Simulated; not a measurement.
# Mo(100) / 5.0 Å / 7 layers Ta(100) / 4.5 Å / Mo(100) under bias

Does scattering inside the middle film matter for Mo(100) / 5.0 Å / 7 layers Ta(100) / 4.5 Å / Mo(100)?

Calculated with an electronic-structure code; plane-wave DFT, PBE, PAW files; density and current solved under bias between two reservoirs (Landauer), atoms on ideal sites.

## 1. Starting point

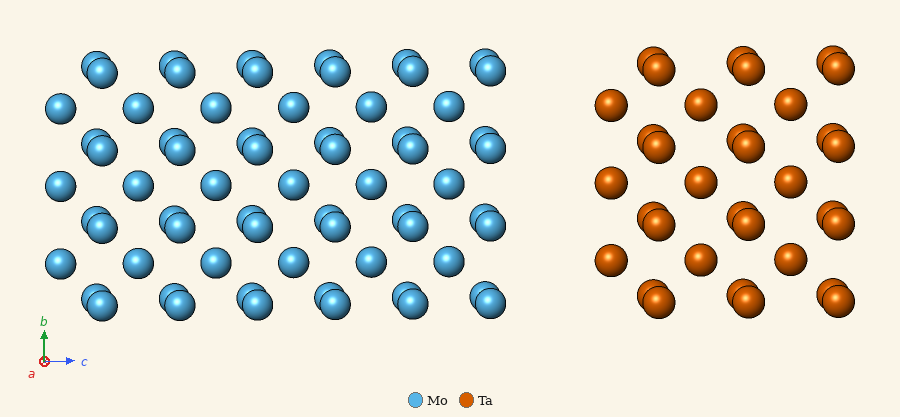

Start, viewed in part; molybdenum blue, tantalum orange. Drawn is a stretch of 31 Å of the 64 Å that the atoms span along c, seen along the normal of the bc plane, with neighbouring cells across it.

The cell holds 37 atoms: 30 Mo and 7 Ta. Its edges and angles: a = 3.147 Å, b = 3.147 Å, c = 78.469 Å, α = 90.0°, β = 90.0°, γ = 90.0°. It derives from Mo and Ta. Regions: left lead, 15 atoms (15 Mo); right lead, 15 atoms (15 Mo); film, 7 atoms (7 Ta). Vacuum lies along c.

## 2. With a voltage probe of 100 meV

The density is solved on a 6×6 mesh with one point along the slab's normal, since vacuum closes the cell; the transmission takes a finer 12×12 mesh, because tunnelling weighs small parts of the zone. The current is taken at 300 K, and the energy step of 0.036 eV resolves that Fermi function; the density is filled with the wider smearing of 0.1 eV, which the coarser mesh needs. The outer part of each lead acts as a reservoir. The middle film gets a voltage probe: a level width of 0.1 eV and a Fermi level of its own, at which no net current enters it.

input.yaml reads:

```yaml
crystal:
  lattice:
    - [3.147, 0.0, 0.0]
    - [0.0, 3.147, 0.0]
    - [0.0, 0.0, 78.4693859697]
  atoms:
    - { symbol: Mo, position: [0.0, 0.0, 0.0892067641] }
    - { symbol: Mo, position: [0.5, 0.5, 0.1092591702] }
    - { symbol: Mo, position: [0.0, 0.0, 0.1293115764] }
    - { symbol: Mo, position: [0.5, 0.5, 0.1493639826] }
    - { symbol: Mo, position: [0.0, 0.0, 0.1694163888] }
    - { symbol: Mo, position: [0.5, 0.5, 0.1894687949] }
    - { symbol: Mo, position: [0.0, 0.0, 0.2095212011] }
    - { symbol: Mo, position: [0.5, 0.5, 0.2295736073] }
    - { symbol: Mo, position: [0.0, 0.0, 0.2496260135] }
    - { symbol: Mo, position: [0.5, 0.5, 0.2696784197] }
    - { symbol: Mo, position: [0.0, 0.0, 0.2897308258] }
    - { symbol: Mo, position: [0.5, 0.5, 0.309783232] }
    - { symbol: Mo, position: [0.0, 0.0, 0.3298356382] }
    - { symbol: Mo, position: [0.5, 0.5, 0.3498880444] }
    - { symbol: Mo, position: [0.0, 0.0, 0.3699404505] }
    - { symbol: Ta, position: [0.5, 0.5, 0.4336595677] }
    - { symbol: Ta, position: [0.0, 0.0, 0.4568350304] }
    - { symbol: Ta, position: [0.5, 0.5, 0.4800104932] }
    - { symbol: Ta, position: [0.0, 0.0, 0.5031859559] }
    - { symbol: Ta, position: [0.5, 0.5, 0.5263614186] }
    - { symbol: Ta, position: [0.0, 0.0, 0.5495368813] }
    - { symbol: Ta, position: [0.5, 0.5, 0.572712344] }
    - { symbol: Mo, position: [0.0, 0.0, 0.6300595495] }
    - { symbol: Mo, position: [0.5, 0.5, 0.6501119556] }
    - { symbol: Mo, position: [0.0, 0.0, 0.6701643618] }
    - { symbol: Mo, position: [0.5, 0.5, 0.690216768] }
    - { symbol: Mo, position: [0.0, 0.0, 0.7102691742] }
    - { symbol: Mo, position: [0.5, 0.5, 0.7303215803] }
    - { symbol: Mo, position: [0.0, 0.0, 0.7503739865] }
    - { symbol: Mo, position: [0.5, 0.5, 0.7704263927] }
    - { symbol: Mo, position: [0.0, 0.0, 0.7904787989] }
    - { symbol: Mo, position: [0.5, 0.5, 0.8105312051] }
    - { symbol: Mo, position: [0.0, 0.0, 0.8305836112] }
    - { symbol: Mo, position: [0.5, 0.5, 0.8506360174] }
    - { symbol: Mo, position: [0.0, 0.0, 0.8706884236] }
    - { symbol: Mo, position: [0.5, 0.5, 0.8907408298] }
    - { symbol: Mo, position: [0.0, 0.0, 0.9107932359] }
kpoints:
  mp_grid: { grid: [6, 6, 1] }
hamiltonian:
  xc: pbe
scf:
  occupations: { method: fermi_dirac, width: 0.1 }
  max_iter: 80
output:
  current_voltage:
    leads: [[6, 8], [28, 30]]
    bias: [0.5]
    kmesh: [12, 12]
    de: 0.036
    electrode_ends: [14, 22]
    voltage_probe: { sites: [15, 21], broadening: 0.1 }
  write_potential: true
  write_density: true
  volumetric_format: npy
```

Command:

```sh
> dft run input.yaml --threads 8 --pin off --max-ram 15360MiB --backend cpu --events-out ev --progress --plain --runs-dir out
```

Numbers of over 12 decimals in the logs are rounded to 6 here.

What it wrote:

```text
Engine: dft, aarch64-unknown-linux-gnu
Pseudopotentials: kind: paw
Pseudopotential: Mo, paw, valence charge 14, recommended cutoff 420 eV (normal), Mo.paw
Pseudopotential: Ta, paw, valence charge 13, recommended cutoff 420 eV (normal), Ta.paw
Functional definition: PBE
  parameter kappa = 0.804
  parameter beta = 0.066725
  exchange = pbe_x(kappa = kappa, mu = beta*pi^2/3)
  correlation = pbe_c(beta = beta)
Crystal: 37 atoms, lattice volume = 777.130 Å³
Basis set: ecut = 420 eV, 15311 PW (Γ)
Bands: 307, of which v1, the nominal top of the filled ones, is band 256 counted from 1 (255 counted from 0)
Symmetry: 8 space group operations
Space group: P4mm (ITA 99), of the structure as read, at distance tolerance 9.2e-5 Å
k-points: 10 of 36
Non-local potential: Mo, projectors of the file, l = 0: 3, l = 1: 2, l = 2: 2, l = 3: 1
Non-local potential: Ta, projectors of the file, l = 0: 3, l = 1: 2, l = 2: 2, l = 3: 1
PAW form: soft (Blöchl's): semilocal exchange-correlation on the pseudo side does not see the compensation charge
PAW one-centre angular grid: Mo, 590 points (default); XC on 64 Gauss nodes
PAW one-centre angular grid: Ta, 590 points (default); XC on 64 Gauss nodes
Initial density: superposition of atomic densities (neutral atoms: chi_scale 0, normalization atom), corrected by the library's trained network
Initial wavefunctions: pseudopotential atomic-orbital guess
Functional: x = pbe(κ = 0.804, μ = 0.219515), c = pbe(β = 0.066725)
SCF iter   1: F=—  HF=-218195.686716 eV  |F-HF|=—  |Δ(HF+E_count)|=         —  Δρ=1.25e-2  dr2=2.03e2  ethr=1.77e-3  ⟨swp⟩=7.3  Hψ=13118  notcnv=0
preconditioner: auto → LDOS  [metal: Δε(μ)=0.038 eV  Ē_g=3.949 eV  σ=0.100 eV  W_gap=0.09  n_scr=218 (ndim 8)  ℏωp=19.5 eV  f_vac=0.179  D(μ)=26.20/eV (n_scr^D=208)  β→1.0]
SCF iter   2: F=—  HF=-218195.391745 eV  |F-HF|=—  |Δ(HF+E_count)|=   2.95e-1  Δρ=1.07e-2  dr2=1.40e2  ethr=1.77e-3  ⟨swp⟩=3.3  Hψ=4224  notcnv=0
SCF iter   3: F=—  HF=-218194.956273 eV  |F-HF|=—  |Δ(HF+E_count)|=   4.35e-1  Δρ=1.69e-3  dr2=3.15e0  ethr=1.77e-3  ⟨swp⟩=2.2  Hψ=4786  notcnv=0
SCF iter   4: F=—  HF=-218194.948512 eV  |F-HF|=—  |Δ(HF+E_count)|=   7.76e-3  Δρ=7.26e-4  dr2=2.07e-2  ethr=6.16e-4  ⟨swp⟩=1.3  Hψ=3165  notcnv=0
SCF iter   5: F=—  HF=-218194.944240 eV  |F-HF|=—  |Δ(HF+E_count)|=   4.27e-3  Δρ=1.91e-4  dr2=1.61e-2  ethr=4.06e-6  ⟨swp⟩=2.2  Hψ=4317  notcnv=0
SCF iter   6: F=—  HF=-218194.944261 eV  |F-HF|=—  |Δ(HF+E_count)|=   2.03e-5  Δρ=8.46e-5  dr2=1.55e-3  ethr=3.14e-6  ⟨swp⟩=1.4  Hψ=3076  notcnv=0
SCF iter   7: F=—  HF=-218194.944275 eV  |F-HF|=—  |Δ(HF+E_count)|=   1.47e-5  Δρ=2.04e-5  dr2=8.07e-5  ethr=3.04e-7  ⟨swp⟩=1.9  Hψ=3529  notcnv=0
SCF iter   8: F=—  HF=-218194.945712 eV  |F-HF|=—  |Δ(HF+E_count)|=   1.44e-3  Δρ=9.22e-6  dr2=3.03e-6  ethr=1.58e-8  ⟨swp⟩=2.0  Hψ=3923  notcnv=0
SCF iter   9: F=—  HF=-218194.945712 eV  |F-HF|=—  |Δ(HF+E_count)|=   5.67e-8  Δρ=5.04e-6  dr2=7.88e-7  ethr=5.92e-10  ⟨swp⟩=2.9  Hψ=4571  notcnv=0
SCF iter  10: F=—  HF=-218194.945712 eV  |F-HF|=—  |Δ(HF+E_count)|=   1.43e-8  Δρ=2.14e-6  dr2=2.13e-7  ethr=1.54e-10  ⟨swp⟩=2.5  Hψ=4483  notcnv=0
SCF iter  11: F=-218194.945712 eV  HF=-218194.945712 eV  |F-HF|=1.09e-8  |Δ(HF+E_count)|=   6.40e-9  Δρ=6.60e-7  dr2=1.57e-8  ethr=1.96e-11  ⟨swp⟩=8.5  Hψ=7272  notcnv=0
SCF 1 converged in 11 iterations: F = -218194.945712 eV  dr2 = 1.57e-8
  greatest PAW one-centre occupation: 0.999 electrons in one spin orbital (limit 2), on the Ta atom at site 19 (counted from 0), in its partial waves of l = 0
bias +0 V, iteration  1: dr2 4.92e-2 eV, mean Fermi level 14.9374 eV
bias +0 V, iteration  2: dr2 1.66e-3 eV, mean Fermi level 14.9384 eV
bias +0 V, iteration  3: dr2 6.33e-4 eV, mean Fermi level 14.9387 eV
bias +0 V, iteration  4: dr2 2.36e-5 eV, mean Fermi level 14.9389 eV
bias +0 V, iteration  5: dr2 2.13e-6 eV, mean Fermi level 14.9391 eV
bias +0 V, iteration  6: dr2 3.42e-7 eV, mean Fermi level 14.9392 eV
bias +0 V, iteration  7: dr2 6.17e-8 eV, mean Fermi level 14.9393 eV
transmission: 194 of 1932 steps passed
transmission: 387 of 1932 steps passed
[...]
transmission: 1932 of 1932 steps passed
bias +0.5 V, iteration  1: dr2 7.62e2 eV, mean Fermi level 14.9400 eV
bias +0.5 V, iteration  2: dr2 5.09e1 eV, mean Fermi level 14.9492 eV
bias +0.5 V, iteration  3: dr2 4.89e0 eV, mean Fermi level 14.9484 eV
bias +0.5 V, iteration  4: dr2 1.83e-1 eV, mean Fermi level 14.9487 eV
bias +0.5 V, iteration  5: dr2 1.10e-2 eV, mean Fermi level 14.9487 eV
bias +0.5 V, iteration  6: dr2 1.19e-3 eV, mean Fermi level 14.9490 eV
bias +0.5 V, iteration  7: dr2 2.53e-4 eV, mean Fermi level 14.9491 eV
bias +0.5 V, iteration  8: dr2 1.78e-5 eV, mean Fermi level 14.9491 eV
bias +0.5 V, iteration  9: dr2 6.00e-6 eV, mean Fermi level 14.9491 eV
bias +0.5 V, iteration 10: dr2 5.22e-7 eV, mean Fermi level 14.9491 eV
bias +0.5 V, iteration 11: dr2 1.15e-7 eV, mean Fermi level 14.9492 eV
bias +0.5 V, iteration 12: dr2 1.85e-8 eV, mean Fermi level 14.9492 eV
transmission: 196 of 1960 steps passed
transmission: 392 of 1960 steps passed
[...]
transmission: 1960 of 1960 steps passed
bias +0.5 V, iteration  1: dr2 3.97e-1 eV, mean Fermi level 14.9457 eV
bias +0.5 V, iteration  2: dr2 6.16e-2 eV, mean Fermi level 14.9455 eV
bias +0.5 V, iteration  3: dr2 2.14e-3 eV, mean Fermi level 14.9457 eV
bias +0.5 V, iteration  4: dr2 1.77e-4 eV, mean Fermi level 14.9456 eV
bias +0.5 V, iteration  5: dr2 2.07e-5 eV, mean Fermi level 14.9456 eV
bias +0.5 V, iteration  6: dr2 2.17e-6 eV, mean Fermi level 14.9456 eV
bias +0.5 V, iteration  7: dr2 1.54e-7 eV, mean Fermi level 14.9456 eV
bias +0.5 V, iteration  8: dr2 2.94e-8 eV, mean Fermi level 14.9456 eV
transmission: 196 of 1960 steps passed
transmission: 392 of 1960 steps passed
[...]
transmission: 1960 of 1960 steps passed
bias +0.5 V, iteration  1: dr2 1.13e-1 eV, mean Fermi level 14.9474 eV
bias +0.5 V, iteration  2: dr2 1.93e-2 eV, mean Fermi level 14.9476 eV
bias +0.5 V, iteration  3: dr2 2.18e-4 eV, mean Fermi level 14.9474 eV
bias +0.5 V, iteration  4: dr2 5.38e-5 eV, mean Fermi level 14.9475 eV
bias +0.5 V, iteration  5: dr2 7.24e-6 eV, mean Fermi level 14.9475 eV
bias +0.5 V, iteration  6: dr2 6.18e-7 eV, mean Fermi level 14.9475 eV
bias +0.5 V, iteration  7: dr2 4.06e-8 eV, mean Fermi level 14.9475 eV
transmission: 196 of 1960 steps passed
transmission: 392 of 1960 steps passed
[...]
transmission: 1960 of 1960 steps passed
WARN: The output density's exchange-correlation potential varies sharply where the density is thin. Do not read a vacuum level from v_tot or v_xc, or from such a field of the output density. On a cell that repeats whose density bears no net charge and no dipole along the vacuum's axis use v_es (v_loc + v_h of the components); under efield.dipole_correction with no amplitude use v_es + v_field, which holds any externa [...]
SCF converged after 11 iterations
Free energy (F): -218194.945712 eV
Harris-Foulkes:  -218194.945712 eV  (|F-HF|=1.09e-8)
Internal energy: -218193.946448 eV  (E = F + TS)
E sigma→0 (E₀):  -218194.446080 eV
Entropy (-TS):   -0.999263 eV (-27.007 meV/atom)
Fermi energy:    14.939386 eV
--- Per-component energies (eV) ---
  E_band       = -5288.236235
  E_kinetic    = 15763.737463
  E_local      = -520766.675765  (includes V_loc(G=0)·N_el)
  E_nonlocal   = 4389.186264
  E_hartree    = 254355.423834
  E_xc         = -7018.731537
  E_vxc        = -8278.007475  (∫ρ·V_xc dr)
  E_paw        = -154813.106340  (= ΣΔE_a)
  E_vpaw       = -5107.347439  (= ΣTr[D̂ρ^β])
  E_aug_tail   = 0.002198  (compensation charges beyond the density's cutoff)
  E_ewald      = 189896.217434
  E_smearing   = -0.999263  (= −TS)
  E_closure    = 0.000000  (closes the sum)
  Σ components = -218194.945712   (vs F -218194.945712, Δ=0.00e0)
--- Band table (eV; the first three rows and the last of 10) ---
  k-point 0: bands = [... 252 lower, 14.5601, 14.5601, 14.6163, 14.6173, 14.8680, 14.8685, 14.9903, 14.9903, ... 47 higher]
  k-point 1: bands = [... 252 lower, 14.8329, 15.0178, 15.0179, 15.0899, 15.1103, 15.1316, 15.1566, 15.1567, ... 47 higher]
  k-point 2: bands = [... 252 lower, 14.7317, 14.7324, 14.7449, 14.7472, 14.7546, 14.8792, 14.9180, 15.0402, ... 47 higher]
  k-point 9: bands = [... 252 lower, 16.1521, 16.4872, 16.4872, 16.4980, 16.5022, 16.6546, 16.6550, 16.6579, ... 47 higher]
--- Current–voltage curve ---
  leads      : [6, 8] from 7.00 to 29.03 and [28, 30] from 49.44 to 71.47 Å, reservoirs outside 21.02 and 57.45
  electrodes : end at 29.03 and 49.44 Å
  density    : 472 bands, filled at a thermal energy of 1.000e-1 eV; current at 300 K
  bias (V)   current (A)   every other point   every other energy   edges, levels   drop (V)   electrons moved   misfit (meV)   iterations
        +0      0.0000e0            0.0000e0             0.0000e0        0.0000e0     +0.000            0.00e0           40.1   7
      +0.5     2.4376e-6           2.8854e-6            2.4401e-6       6.9167e-9     +0.466           4.15e-3           44.6   27
  At 0 V the conductance is 4.9950e-6 S, 5.0436e13 S/m².
```

Run time: 39 min. Hardware: 8 threads of Arm Neoverse N1, shared host; peak memory 10 GiB.

This step gave:

| Property | Result |
| --- | --- |
| free energy | -218194.9457 eV |
| energy at zero smearing | -218194.4461 eV |
| Fermi energy | 14.94 eV |
| conductance at 0 V | 5.04e13 S/m² |
| conductance at 0 V per cell | 0.06447 G₀ |
| current at 0.5 V | 2.44e-6 A |
| voltage drop at 0.5 V | 0.4664 V |
| cell area | 9.904 Å² |
| I/V at the lowest positive bias, per cell | 0.06292 G₀ |

Cell area 9.904 Å². Table of current through one cell, I by bias:

| bias (V) | current through one cell, I (μA) |
| --- | --- |
| 0.000 | 0 |
| 0.500 | 2.44 |

Curves for up to five of the biases; the window between the two Fermi levels is ±V/2. The transmission per spin, zone mean by energy, zero at the mean Fermi level; read off at these points:

| energy (eV) | 0 V | 0.5 V |
| --- | --- | --- |
| -0.540 | - | 0.00123 |
| -0.432 | - | 0.00142 |
| -0.288 | 0.00482 | 0.00194 |
| -0.180 | 0.00812 | 0.00790 |
| -0.144 | 0.00892 | 0.00857 |
| -0.072 | 0.00784 | 0.00737 |
| 0.000 | 0.00976 | 0.00693 |
| 0.072 | 0.0161 | 0.00731 |
| 0.180 | 0.00845 | 0.0105 |
| 0.288 | 0.0109 | 0.0116 |
| 0.432 | - | 0.0123 |
| 0.540 | - | 0.0156 |

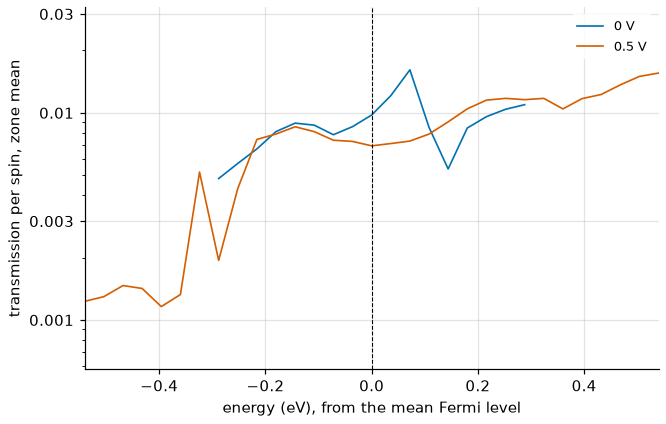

Transmission per spin, zone mean, plotted against energy.

Open channels of the leads at 0 V, zone mean against energy, zero at the Fermi level:

```csv
energy (eV),channels left,channels right
-0.288,1.68,1.68
-0.252,1.60,1.60
-0.216,1.62,1.62
-0.180,1.62,1.62
-0.144,1.62,1.62
-0.108,1.62,1.62
-0.072,1.51,1.51
-0.036,1.49,1.49
0.000,1.49,1.49
0.036,1.54,1.54
0.072,1.54,1.54
0.108,1.51,1.51
0.144,1.40,1.40
0.180,1.79,1.79
0.216,2.01,2.01
0.252,2.04,2.04
0.288,2.04,2.04
```

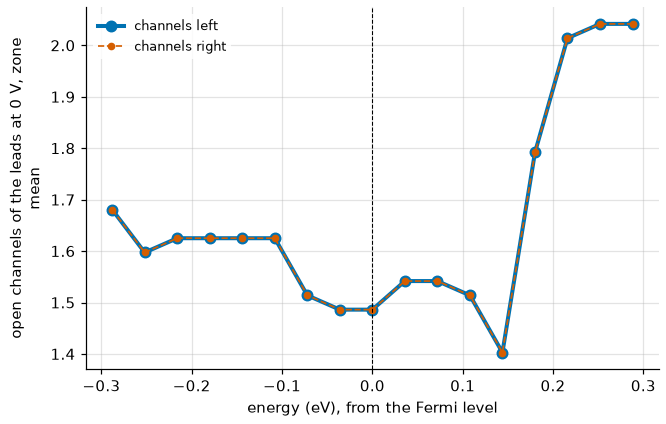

Open channels of the leads at 0 V, zone mean, plotted against energy.

The Hartree potential energy less that at 0 V, planar mean, 0.5 V by z:

```csv
z (Å),"Hartree potential energy less that at 0 V, planar mean, 0.5 V (eV)"
5,0.253
10,0.258
15,0.254
20,0.247
25,0.234
30,0.204
35,-0.0147
40,-0.0494
45,-0.0546
50,-0.214
55,-0.218
60,-0.229
65,-0.237
70,-0.242
75,-0.171
```

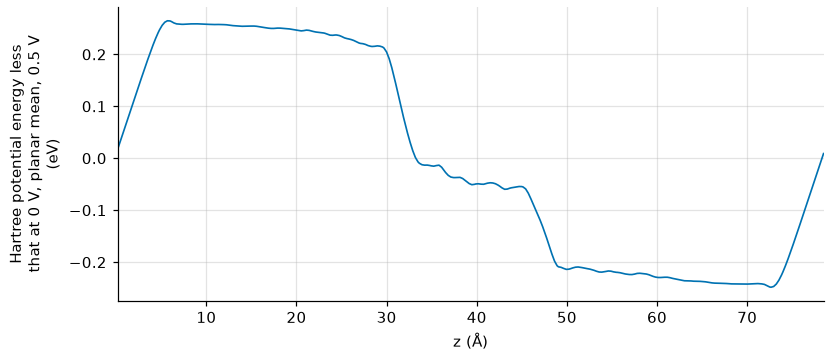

Hartree potential energy less that at 0 V, planar mean, 0.5 V, plotted against z.

The biased cycles converged, and the potential of a lead differs from one period to the next by at most 45 meV, within some hundredths of an eV as wanted.

By hand: at 0.5 V the transmission averages 0.00823 per spin between −V/2 and V/2, so I ≈ G0 T V = 7.748×10⁻⁵ S × 0.00823 × 0.5 V = 3.2e-7 A, against 2.4e-6 A from the program's sum. The listed transmission is the coherent part alone; the rest of the current passes by way of the voltage probe.

[end of part 1 of 2]

[Logs are printed without paths, hosts, clocks, repeated set-up lines and the standing remarks that a program may print on its own settings, such as how far it seeks lower states.]

[Hosts, paths, dates, database ids (printed as entryN), source tags and the programs' standing remarks are cut or masked in the printed files.]
